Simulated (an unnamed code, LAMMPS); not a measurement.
# Glassy 81SiO2-7Na2O-7CaO-4ZnO (mol %) (78 atoms): cheaper and dearer calculations compared, part 3 of 4

One fixed geometry of glassy 81SiO2-7Na2O-7CaO-4ZnO (mol %) (78 atoms) is solved on a ladder of settings. A setting counts as converged where the r.m.s. difference of forces stays under 1 % of the r.m.s. force.

unnamed code; Kohn-Sham DFT, PBE, PAW (set soft_2), plane waves.

The cell: 22 Si, 4 Na, 2 Ca, 1 Zn and 49 O. The quench rate of 300 K/ps is many orders above laboratory rates. The starting topology of bonds comes from the classical model. Only the Γ point is sampled, in a cell whose shortest periodic width is 10 Å.

So far. Step 7 (Functional r2SCAN (500 eV)): Forces differ from the reference by 138 meV/Å r.m.s., 9.7 % of their size; the pressure by -4.8 GPa and the gap by +0.54 eV. It took 31 s and 10 cycles; the reference's time can't be set against it, since the two runs asked for unlike analyses. Step 8 (Cutoff 200 eV): Forces differ from the reference by 349 meV/Å r.m.s., 25 % of their size, far over a tolerance of 1 %; the energy by +4502 meV/atom, the pressure by +2.0 GPa and the gap by -0.44 eV.

## 9. Charge -1 (smearing 0.025 eV, spin polarised)

One electron is added with the atoms held, which probes the frontier levels; spin is allowed. Besides, the occupations change to fermi-dirac smearing of 0.025 eV.

input.yaml reads:

```yaml
crystal:
  lattice:
    - [10.12515, 0.0, 0.0]
    - [0.0, 10.12515, 0.0]
    - [0.0, 0.0, 10.12515]
  atoms:
    [... the 78 atom lines of step 3 ...]
total_charge: -1
kpoints:
  mp_grid: { grid: [1, 1, 1] }
hamiltonian:
  xc: pbe
scf:
  occupations: { method: fermi_dirac, width: 0.025 }
output:
  forces: true
  stress: true
  populations: true
  dos:
    method: { smearing: { sigma: 0.1 } }
    de: 0.1
    projected: { site_lists: { Ca: [Ca], Na: [Na], O: [O], Si: [Si], Zn: [Zn] } }
  eigenvalues: true
  write_density: true
  write_potential: true
  volumetric_format: npy
magnetization:
  spin_polarized: true
```

Run with:

```bash
> dft run input.yaml --threads 4 --pin off --max-ram 8192MiB --backend cpu --events-out ev --progress --plain --runs-dir out
```

Numbers of over 12 decimals in the logs are rounded to 6 here.

The log of the run:

```text
[...]
Crystal: 78 atoms, lattice volume = 1038.017 Å³
Basis set: ecut = 420 eV, 20341 PW (Γ), exchange–correlation on 144×144×144 points (8 copies of the dense FFT grid, shifted against one another)
Bands: 304, of which v1, the nominal top of the filled ones, is band 226 counted from 1 (225 counted from 0)
Symmetry: 1 space group operations
[...]
k-points: 1
[...]
SCF iter   1: F=—  HF=-54804.098344 eV  |F-HF|=—  |Δ(HF+E_count)|=         —  Δρ=5.61e-2 (↑5.61e-2 ↓5.61e-2)  dr2=1.47e2  dr2_m=0.00e0  M=0.000 μB ∫|m|=0.000 μB  β_m=0.30  ethr=3.10e-3  ⟨swp⟩=9.0  Hψ=1575  notcnv=0  defer=54
[...]
spin=Collinear: Resta preconditioning applied to the charge; magnetization (m = ρ↑ − ρ↓) channel mixes plain (no charge-response kernel on spin).
SCF iter   2: F=—  HF=-54770.453172 eV  |F-HF|=—  |Δ(HF+E_count)|=    3.36e1  Δρ=2.99e-2 (↑2.99e-2 ↓2.99e-2)  dr2=5.08e1  dr2_m=0.00e0  M=0.000 μB ∫|m|=0.000 μB  β_m=0.44  ethr=3.10e-3  ⟨swp⟩=3.0  Hψ=588  notcnv=0  defer=69
SCF iter   3: F=—  HF=-54759.407403 eV  |F-HF|=—  |Δ(HF+E_count)|=    1.10e1  Δρ=1.32e-2 (↑1.32e-2 ↓1.32e-2)  dr2=1.02e1  dr2_m=0.00e0  M=0.000 μB ∫|m|=0.000 μB  β_m=0.46  ethr=3.10e-3  ⟨swp⟩=4.0  Hψ=832  notcnv=0  defer=69
[...]
SCF iter  16: F=—  HF=-54756.645712 eV  |F-HF|=—  |Δ(HF+E_count)|=   4.65e-7  Δρ=2.15e-6 (↑2.15e-6 ↓2.15e-6)  dr2=5.23e-7  dr2_m=0.00e0  M=0.000 μB ∫|m|=0.000 μB  β_m=0.63  ethr=1.34e-9  ⟨swp⟩=2.0  Hψ=452  notcnv=0  defer=71
SCF iter  17: F=-54756.645712 eV  HF=-54756.645712 eV  |F-HF|=2.18e-8  |Δ(HF+E_count)|=   2.94e-7  Δρ=8.29e-7 (↑8.29e-7 ↓8.29e-7)  dr2=3.79e-8  dr2_m=0.00e0  M=0.000 μB ∫|m|=0.000 μB  ethr=2.22e-11  ⟨swp⟩=17.0  Hψ=2685  notcnv=0
SCF 1 converged in 17 iterations: F = -54756.645712 eV  dr2 = 3.79e-8
[...]
SCF converged after 17 iterations
Magnetization: 0.0000 μB (225.5000 up, 225.5000 down)
Absolute magnetization: 0.0000 μB (∫|ρ↑−ρ↓|)
[...]
Per-site moments (μB) at R_I (Å): [(0.0, 0.628855), (0.0, 0.645514), (0.0, 0.632752), (0.0, 0.662264), (0.0, 0.632774), (0.0, 0.635182), (0.0, 0.655106), (0.0, 0.648172), [...]
Free energy (F): -54756.645712 eV
[...]
Internal energy: -54756.611054 eV  (E = F + TS)
E sigma→0 (E₀):  -54756.628383 eV
Entropy (-TS):   -0.034657 eV (-0.444 meV/atom)
Fermi energy:    7.349344 eV
[...]
Σ components = -54756.645712   (vs F -54756.645712, Δ=0.00e0)
--- Forces (eV/Å), atoms counted from 1 ---
  atom   1  Si     2.90054795     0.32796052    -0.12747226
  atom   2  Si    -2.05007987     0.44264869     3.04838847
  atom   3  Si    -0.56413401     0.95291651    -3.34922177
  atom   4  Si    -0.92870508    -1.27987631    -1.27329747
[...]
atom  78  O     -0.34700774    -0.51632587    -0.35702238
  max |Σ_I F_I| component: 1.44e-4 eV/Å
--- Stress (GPa, compression-positive) ---
        5.761182       0.032850       0.861587
        0.032849       4.231215       0.511028
        0.861587       0.511029       7.085999
  P = ⅓ Tr σ = 5.6928 GPa (56.928 kbar)
--- Band table (eV) ---
[...]
--- Löwdin populations: 78 sites ---
  site symbol       q [e]    m [muB]
     0     Si      2.2950     0.0000
     1     Si      2.2381     0.0000
     2     Si      2.3087     0.0000
[...]
77      O      6.8119     0.0000
  spilling = 0.012418 (of n_electrons = 451.000000)
```

Elapsed: 21 s, on 4 threads of Arm Neoverse V2, shared host; peak memory 1.9 GiB.

The program notes that spin was on with no starting moments.

Keys that differ from the reference: magnetization.spin_polarized = true, scf.occupations.method = "fermi_dirac", scf.occupations.width = 0.025 and total_charge = -1.

Forces differ from the reference by 66 meV/Å r.m.s., 4.6 % of their size. It took 1.6 times the reference's time (shared host, so rough). The charged cell sits on a uniform background, and 2 levels, counted over both spins, are partly filled, with a moment of 0.00 μB; smearing, self-interaction or a start without moments can each leave the charge so.

Read from the output:

```yaml
free_energy: -54756.6457 eV
free_energy_per_atom: -702.0083 eV/atom
scf_cycles: 17
pressure: 5.693 GPa
r_m_s_force_component: 1.399 eV/Å
longest_force: 5.514 eV/Å
fermi_energy: 7.349 eV
levels_partly_filled_by_over_2_per_cent: 2
spilling_of_the_projection: 0.01242
```

Length of the force by element:

```csv
element,coordination,atoms,mean length of the force (eV/Å),spread,least,most
Ca,all,2,1.02,0.305,0.720,1.33
Na,all,4,0.454,0.232,0.224,0.841
O,all,49,1.95,1.06,0.429,5.51
Si,all,22,3.00,0.831,1.00,4.97
Zn,all,1,1.21,0,1.21,1.21
```

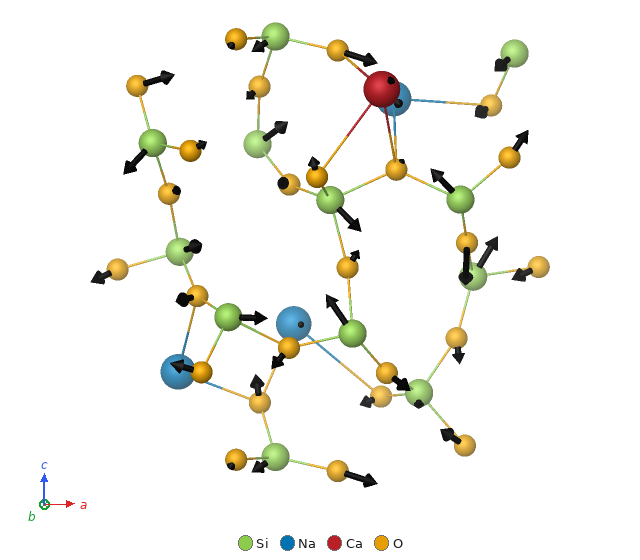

Forces as arrows; the longest in the cell is 5.51 eV/Å. Drawn is a slice 4 Å thick, seen along the normal of the ac plane.

Löwdin charges by element (they lack the spilled electrons, 0.072 e an atom on average):

```csv
element,coordination,atoms,mean charge (e),spread,least,most
Ca,all,2,1.71,0.0021,1.70,1.71
Na,all,4,0.758,0.0289,0.715,0.796
O,all,49,-0.844,0.0703,-1.03,-0.769
Si,all,22,1.73,0.0386,1.64,1.79
Zn,all,1,1.47,0,1.47,1.47
```

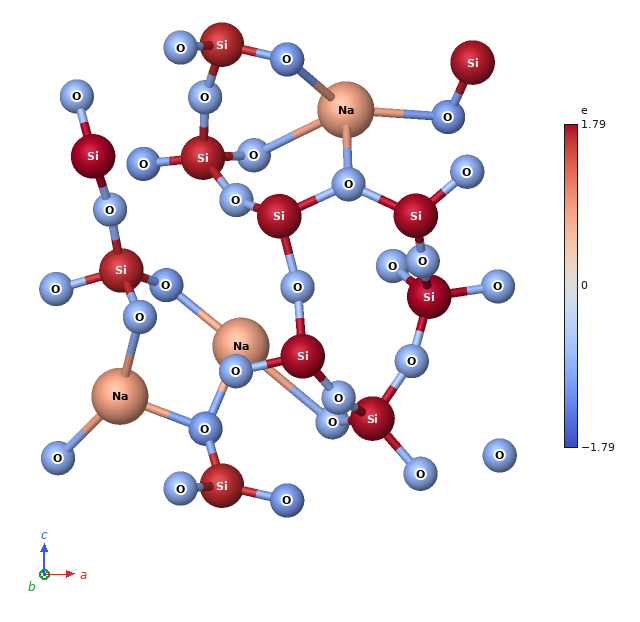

Atoms coloured by Löwdin charge. Drawn is a slice 5 Å thick, seen along the normal of the ac plane. Bonds to atoms that aren't drawn are left out.

States in the cell by windows of 1 eV, zero at the Fermi level; the larger projections on atomic orbitals stand beside the total:

```csv
from (eV),to (eV),total up,total down,O p,Si p,Si s
-18,-15,0.0,0.0,0.0,0.0,0.0
-15,-14,1.4,1.4,1.8,0.1,0.7
-14,-13,4.2,4.2,5.6,0.4,1.9
-13,-12,5.6,5.6,7.7,1.0,1.8
-12,-11,6.7,6.7,9.6,1.7,1.4
-11,-10,12.9,12.9,19.8,4.9,0.6
-10,-9,9.3,9.3,14.0,3.2,0.2
-9,-8,14.8,14.8,21.5,2.3,0.1
-8,-7,23.2,23.2,38.0,2.5,0.2
-7,-6,25.5,25.5,45.7,2.0,0.2
-6,-5,21.6,21.6,40.0,1.1,0.1
-5,-4,17.9,17.9,33.5,0.9,0.1
-4,-3,6.7,6.7,12.3,0.3,0.0
-3,-2,2.3,2.3,4.3,0.1,0.0
-2,-1,0.0,0.0,0.0,0.0,0.0
-1,0,0.4,0.4,0.0,0.0,0.1
0,1,0.7,0.7,0.0,0.0,0.2
1,2,6.6,6.6,0.8,1.9,1.1
2,3,11.1,11.1,1.5,3.7,2.4
3,4,12.3,12.3,2.2,8.4,3.0
4,5,16.1,16.1,3.2,13.2,2.6
```

Between -26 and -18 eV lie 134 more states.

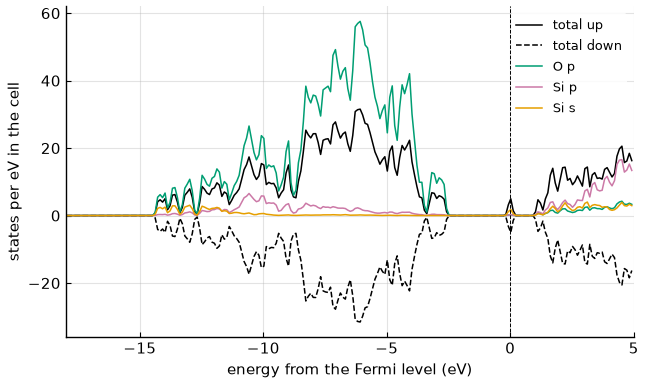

Total and projected density of states, with the broadening of the input. Down spins are drawn downwards.

The levels nearest the highest filled one (over half full), pooled over k-points and spins:

```csv
level less the highest filled one (eV),occupation
-0.359,1
-0.359,1
-0.173,1
-0.173,1
0,1
0,1
2.71,0.5
2.71,0.5
3.87,0
3.87,0
4.17,0
4.17,0
```

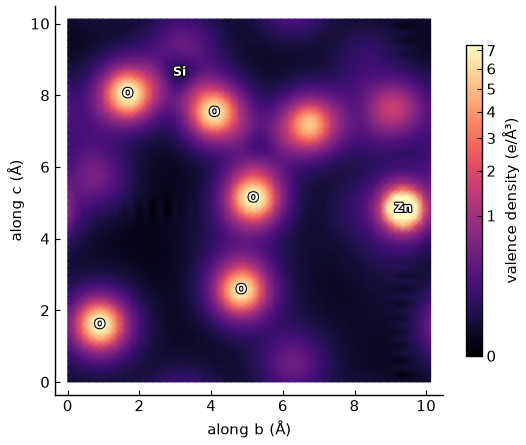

Valence density in the bc plane at fractional x = 0.803, with atoms of Si and Zn and O within 0.2 Å of it. It is the smooth field of the valence electrons, not physical close to the nuclei. The map starts off the cell's origin, so that atoms lie inside it. The colour scale is stretched toward low values.

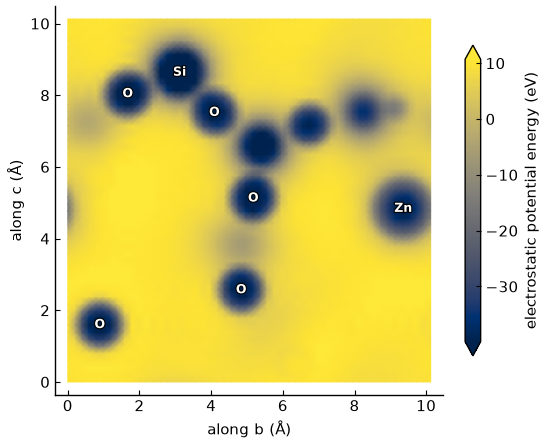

Electrostatic potential energy in the bc plane at fractional x = 0.803, with atoms of Si and Zn and O within 0.2 Å of it. With pseudopotentials it is smooth inside the atoms' cores, unlike the true potential. The map starts off the cell's origin, so that atoms lie inside it.

## 10. Own harder PAW set (930 eV)

The potentials are swapped, which tests an error that a higher cutoff doesn't remove. The valence count goes from 450 to 458 electrons, so the frozen core changes too. Besides, the cutoff goes from 420 to 930 eV.

This step: Kohn-Sham DFT, PBE, PAW (dft set), plane waves (unnamed code).

input.yaml, the sections that differ from step 9:

```yaml
hamiltonian:
  xc: pbe
  pseudopotentials: { kind: paw, source: dft }
scf:
  occupations: { method: fixed }
output:
  forces: true
  stress: true
  populations: intrinsic
  dos:
    method: { smearing: { sigma: 0.08 } }
    de: 0.1
    projected: { site_lists: { Ca: [Ca], Na: [Na], O: [O], Si: [Si], Zn: [Zn] } }
  eigenvalues: true
# crystal, kpoints: as in step 9
# total_charge: removed
# magnetization: removed
```

The log of the run:

```text
[...]
Crystal: 78 atoms, lattice volume = 1038.017 Å³
Basis set: ecut = 930 eV, 66875 PW (Γ), exchange–correlation on 240×240×240 points (8 copies of the dense FFT grid, shifted against one another)
Bands: 307, of which v1, the nominal top of the filled ones, is band 229 counted from 1 (228 counted from 0)
Symmetry: 1 space group operations
[...]
k-points: 1
[...]
SCF iter   1: F=—  HF=-58983.467479 eV  |F-HF|=—  |Δ(HF+E_count)|=         —  Δρ=1.30e-1  dr2=1.65e2  ethr=3.10e-3  ⟨swp⟩=6.0  Hψ=1238  notcnv=0  defer=73
[...]
SCF iter  12: F=—  HF=-58926.355307 eV  |F-HF|=—  |Δ(HF+E_count)|=   1.30e-6  Δρ=8.92e-6  dr2=6.48e-7  ethr=4.72e-10  ⟨swp⟩=2.0  Hψ=465  notcnv=0  defer=76
SCF iter  13: F=-58926.355307 eV  HF=-58926.355307 eV  |F-HF|=1.80e-8  |Δ(HF+E_count)|=   2.70e-8  Δρ=1.79e-6  dr2=3.17e-8  ethr=2.18e-11  ⟨swp⟩=23.0  Hψ=2494  notcnv=0
SCF 1 converged in 13 iterations: F = -58926.355307 eV  dr2 = 3.17e-8
[...]
SCF converged after 13 iterations
Free energy (F): -58926.355307 eV
[...]
Internal energy: -58926.355307 eV  (E = F + TS)
E sigma→0 (E₀):  -58926.355307 eV
Fermi energy:    4.740676 eV
[...]
Σ components = -58926.355307   (vs F -58926.355307, Δ=0.00e0)
--- Forces (eV/Å), atoms counted from 1 ---
  atom   1  Si     2.88663969     0.36282303    -0.17024711
  atom   2  Si    -2.20760129     0.46318764     3.08825816
  atom   3  Si    -0.60891188     0.94029996    -3.46211062
  atom   4  Si    -0.97224730    -1.36438187    -1.27813194
[...]
atom  78  O     -0.29983241    -0.53558132    -0.37709231
  max |Σ_I F_I| component: 4.83e-5 eV/Å
--- Stress (GPa, compression-positive) ---
        5.191374       0.071879       0.814941
        0.071879       3.627814       0.596488
        0.814941       0.596488       6.663343
  P = ⅓ Tr σ = 5.1608 GPa (51.608 kbar)
--- Band table (eV) ---
[...]
--- intrinsic populations: 78 sites ---
  site symbol       q [e]
     0     Si      2.2456
     1     Si      2.1813
     2     Si      2.2594
[...]
77      O      6.9231
  spilling = 0.000000 (of n_electrons = 458.000000)
```

Elapsed: 41 s, on 4 threads; peak memory 4.1 GiB.

Keys that differ from the reference: hamiltonian.pseudopotentials.kind = "paw" and hamiltonian.pseudopotentials.source = "dft".

Forces differ from the reference by 5.8 meV/Å r.m.s., 0.40 % of their size; the pressure by -0.079 GPa. It took 41 s and 13 cycles; the reference's time can't be set against it, since the two runs asked for unlike analyses.

## 11. Dispersion D3(BJ)+ATM

Semilocal functionals miss long-range dispersion, so a term for it is added. Such a term doesn't depend on the density, so the levels stay.

This step: Kohn-Sham DFT, PBE+D3(BJ) with three-body term, PAW (set soft_2), plane waves (unnamed code).

Changes to input.yaml since step 10:

```diff
@@ -11,3 +11,3 @@
   xc: pbe
-  pseudopotentials: { kind: paw, source: dft }
+  dispersion: d3bjatm
 scf:
@@ -19,3 +19,3 @@
   dos:
-    method: { smearing: { sigma: 0.08 } }
+    method: { smearing: { sigma: 0.15 } }
     de: 0.1
```

The log of the run:

```text
[...]
Crystal: 78 atoms, lattice volume = 1038.017 Å³
Basis set: ecut = 420 eV, 20341 PW (Γ), exchange–correlation on 144×144×144 points (8 copies of the dense FFT grid, shifted against one another)
Bands: 303, of which v1, the nominal top of the filled ones, is band 225 counted from 1 (224 counted from 0)
Symmetry: 1 space group operations
[...]
k-points: 1
[...]
SCF iter   1: F=—  HF=-54775.202518 eV  |F-HF|=—  |Δ(HF+E_count)|=         —  Δρ=2.64e-3  dr2=1.47e-1  ethr=1.77e-3  ⟨swp⟩=5.0  Hψ=1210  notcnv=0  defer=75
[...]
SCF iter   9: F=—  HF=-54775.176997 eV  |F-HF|=—  |Δ(HF+E_count)|=   5.23e-7  Δρ=3.33e-6  dr2=1.11e-7  ethr=2.22e-11  ⟨swp⟩=20.0  Hψ=2116  notcnv=0
SCF iter  10: F=-54775.176997 eV  HF=-54775.176997 eV  |F-HF|=1.12e-8  |Δ(HF+E_count)|=   4.92e-8  Δρ=1.37e-6  dr2=1.94e-8  ethr=2.22e-11  ⟨swp⟩=4.0  Hψ=902  notcnv=0
SCF 1 converged in 10 iterations: F = -54775.176997 eV  dr2 = 1.94e-8
[...]
SCF converged after 10 iterations
Free energy (F): -54775.176997 eV
[...]
Internal energy: -54775.176997 eV  (E = F + TS)
E sigma→0 (E₀):  -54775.176997 eV
Fermi energy:    4.730790 eV
[...]
Σ components = -54775.176997   (vs F -54775.176997, Δ=0.00e0)
--- Forces (eV/Å), atoms counted from 1 ---
  atom   1  Si     2.89013990     0.35335872    -0.15305687
  atom   2  Si    -2.20942947     0.45854383     3.10288473
  atom   3  Si    -0.60775215     0.93075904    -3.46697205
  atom   4  Si    -0.96570668    -1.36492814    -1.28616852
[...]
atom  78  O     -0.30050241    -0.53679415    -0.37996281
  max |Σ_I F_I| component: 1.10e-4 eV/Å
--- Stress (GPa, compression-positive) ---
        3.526159       0.051765       0.799695
        0.051764       1.983972       0.597158
        0.799695       0.597159       5.000053
  P = ⅓ Tr σ = 3.5034 GPa (35.034 kbar)
--- Band table (eV) ---
[...]
--- intrinsic populations: 78 sites ---
  site symbol       q [e]
     0     Si      2.3045
     1     Si      2.2394
     2     Si      2.3156
[...]
77      O      6.9010
  spilling = -0.000000 (of n_electrons = 450.000000)
```

Run time: 12 s. Hardware: 4 threads; peak memory 1.3 GiB.

Forces differ from the reference by 6.9 meV/Å r.m.s., 0.49 % of their size; the pressure by -1.7 GPa.

## 12. Changed: scf.n_extra_bands = 16

Changed here: scf.n_extra_bands = 16.

This step: Kohn-Sham DFT, PBE, PAW (set soft_2), plane waves (unnamed code).

Changes to input.yaml since step 11:

```diff
@@ -11,5 +11,5 @@
   xc: pbe
-  dispersion: d3bjatm
 scf:
   occupations: { method: fixed }
+  n_extra_bands: 16
 output:
@@ -19,3 +19,3 @@
   dos:
-    method: { smearing: { sigma: 0.15 } }
+    method: { smearing: { sigma: 0.08 } }
     de: 0.1
```

The log of the run:

```text
[...]
Crystal: 78 atoms, lattice volume = 1038.017 Å³
Basis set: ecut = 420 eV, 20341 PW (Γ), exchange–correlation on 144×144×144 points (8 copies of the dense FFT grid, shifted against one another)
Bands: 241, of which v1, the nominal top of the filled ones, is band 225 counted from 1 (224 counted from 0)
Symmetry: 1 space group operations
[...]
k-points: 1
[...]
SCF iter   1: F=—  HF=-54764.004233 eV  |F-HF|=—  |Δ(HF+E_count)|=         —  Δρ=2.65e-3  dr2=1.48e-1  ethr=1.77e-3  ⟨swp⟩=6.0  Hψ=1362  notcnv=0  defer=14
[...]
SCF iter   9: F=—  HF=-54763.979280 eV  |F-HF|=—  |Δ(HF+E_count)|=   9.49e-7  Δρ=4.15e-6  dr2=1.86e-7  ethr=3.12e-10  ⟨swp⟩=2.0  Hψ=396  notcnv=0  defer=14
SCF iter  10: F=-54763.979280 eV  HF=-54763.979280 eV  |F-HF|=1.54e-8  |Δ(HF+E_count)|=   8.77e-8  Δρ=2.00e-6  dr2=4.05e-8  ethr=2.22e-11  ⟨swp⟩=15.0  Hψ=1361  notcnv=0
SCF 1 converged in 10 iterations: F = -54763.979280 eV  dr2 = 4.05e-8
[...]
SCF converged after 10 iterations
Free energy (F): -54763.979280 eV
[...]
Internal energy: -54763.979280 eV  (E = F + TS)
E sigma→0 (E₀):  -54763.979280 eV
Fermi energy:    4.730795 eV
[...]
Σ components = -54763.979280   (vs F -54763.979280, Δ=0.00e0)
--- Forces (eV/Å), atoms counted from 1 ---
  atom   1  Si     2.87996166     0.36598073    -0.18087585
  atom   2  Si    -2.19977119     0.46682267     3.09013174
  atom   3  Si    -0.59718494     0.93702927    -3.47542370
  atom   4  Si    -0.96918860    -1.36517751    -1.27914959
[...]
atom  78  O     -0.30161238    -0.53646392    -0.37443396
  max |Σ_I F_I| component: 9.87e-5 eV/Å
--- Stress (GPa, compression-positive) ---
        5.274936       0.064942       0.808885
        0.064941       3.708531       0.595570
        0.808884       0.595570       6.734585
  P = ⅓ Tr σ = 5.2394 GPa (52.394 kbar)
--- Band table (eV) ---
[...]
--- intrinsic populations: 78 sites ---
  site symbol       q [e]
     0     Si      2.3045
     1     Si      2.2394
     2     Si      2.3156
[...]
77      O      6.9010
  spilling = -0.000000 (of n_electrons = 450.000000)
```

Elapsed: 9.8 s, on 4 threads; peak memory 1.2 GiB.

Forces differ from the reference by 0.006 meV/Å r.m.s., 4.0e-4 % of their size, well within a tolerance of 1 %.

## 13. The ladder side by side

Differences are against the plane-wave reference (Kohn-Sham DFT, PBE, PAW (set soft_2), plane waves), whose r.m.s. force component is 1.42 eV/Å. Energies are set beside the reference only for runs with its functional, potentials and electron count. The program adds a Pulay correction for the finite basis to its stress, so pressure follows the cutoff otherwise than in a code without one. Times are for 4 threads of Arm Neoverse V2, shared host. The reference's time includes grids, which some other runs skip.

```csv
run,"Δ force, r.m.s. (meV/Å)",share of r.m.s. force (%),Δ energy (meV/atom),Δ pressure (GPa),Δ gap (eV),cycles,time,host memory (GiB)
reference,-,-,-,-,-,10,13 s,1.3
support functions low,0.714,0.0502,-4.67,-6.0e-4,3.0e-4,17,2.3 min,2.7
functional PBEsol,58.5,4.12,-,-2.84,-0.0291,10,11 s,1.3
support functions medium,0.652,0.0458,-4.67,-0.0014,3.0e-4,20,2.7 min,2.7
functional r2SCAN (500 eV),138,9.74,-,-4.76,0.535,10,31 s,2.6
cutoff 200 eV,349,24.5,4502,2.01,-0.439,11,5 s,0.64
"charge -1 (smearing 0.025 eV, spin polarised)",66.1,4.65,-,-,-,17,21 s,1.9
own harder PAW set (930 eV),5.75,0.405,-,-0.0785,8.0e-4,13,41 s,4.1
dispersion D3(BJ)+ATM,6.93,0.488,-,-1.74,0,10,12 s,1.3
scf.n_extra_bands = 16,0.006,4.0e-4,0,0,0,10,9.8 s,1.2
```

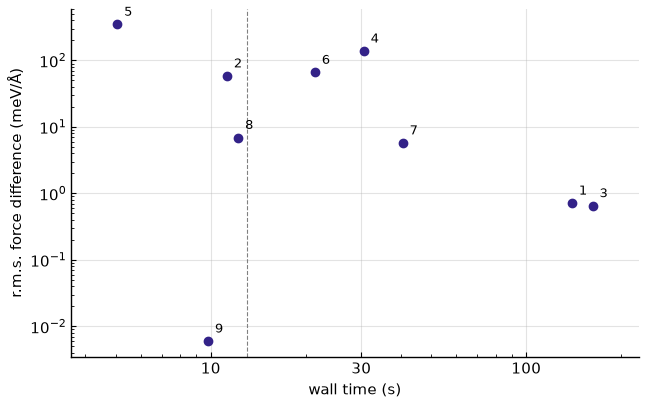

Force difference from the reference against wall time; the dashed line marks the reference's time. Points: 1 support functions low; 2 functional PBEsol; 3 support functions medium; 4 functional r2SCAN (500 eV); 5 cutoff 200 eV; 6 charge -1 (smearing 0.025 eV, spin polarised); 7 own harder PAW set (930 eV); 8 dispersion D3(BJ)+ATM; 9 scf.n_extra_bands = 16.

(Continued in part 4 of 4.)

[Logs are printed without paths, hosts, clocks, repeated set-up lines and the standing remarks that a program may print on its own settings, such as how far it seeks lower states.]

[Hosts, paths, dates, database ids (printed as entryN), source tags and the programs' standing remarks are cut or masked in the printed files.]
